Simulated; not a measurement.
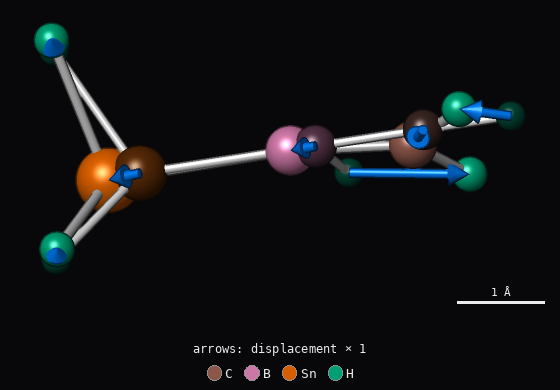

A relaxation of CH4BSn (charge −1). The starting structure is drawn faded, the final one solid; blue arrows show the displacements, at their true length. The two geometries are superimposed by the best rigid fit.

Style: ball-and-stick. Shown at a tilt.

Method: RKS PBE-D4/def2-SVPD.

Input
```yaml
crystal:
  periodic: [false, false, false]
  atoms:
    - {symbol: C, position_ang: [-1.737226, -1.538129, -0.364953]}
    - {symbol: B, position_ang: [-0.760359, -0.673395, -0.159571]}
    - {symbol: Sn, position_ang: [0.826889, 0.732056, 0.173746]}
    - {symbol: H, position_ang: [-2.530128, -2.240002, -0.531568]}
    - {symbol: H, position_ang: [1.023327, 1.977471, -1.021871]}
    - {symbol: H, position_ang: [0.743160, 1.663188, 1.638365]}
    - {symbol: H, position_ang: [-0.048547, -1.564758, -0.013644]}
basis:
  gaussian: {orbitals: def2-SVPD}
total_charge: -1
hamiltonian: {xc: pbe, dispersion: d4}
relax: {f_tol: 0.03, max_steps: 250}
```

Launched with:
```bash
dft run in.yaml --threads 2 --pin off --events-out ev --progress --plain --max-ram 4352MiB
```

### Describe the change and its energy.

Over 14 accepted moves (15 points after the start) the energy falls by 261.4 kJ/mol. The largest force component goes from 4.3 to 0.027 eV/Å. The line search rejected the trial step at point 10 of the run, counted from 0. H7 moves most after the best rigid fit: 1.41 Å. Largest moves by element: H 1.41 Å, C 0.51 Å, Sn 0.43 Å, B 0.34 Å. Some distances before and after: Sn3–H7 2.465 → 4.195 Å, B2–H7 1.150 → 2.226 Å, C1–H7 1.725 → 1.104 Å, C1–B2 1.321 → 1.424 Å. New bonds form: C1–H7 (1.73 → 1.10 Å). Bonds break: B2–H7 (1.15 → 2.23 Å). Among the angles between lasting bonds that change: B2–C1–H4 180.0° → 122.9°, B2–Sn3–H5 116.5° → 98.2°, B2–Sn3–H6 116.5° → 98.2°. The run took 24 s on 2 threads of Arm Neoverse V2, with other jobs on the host.
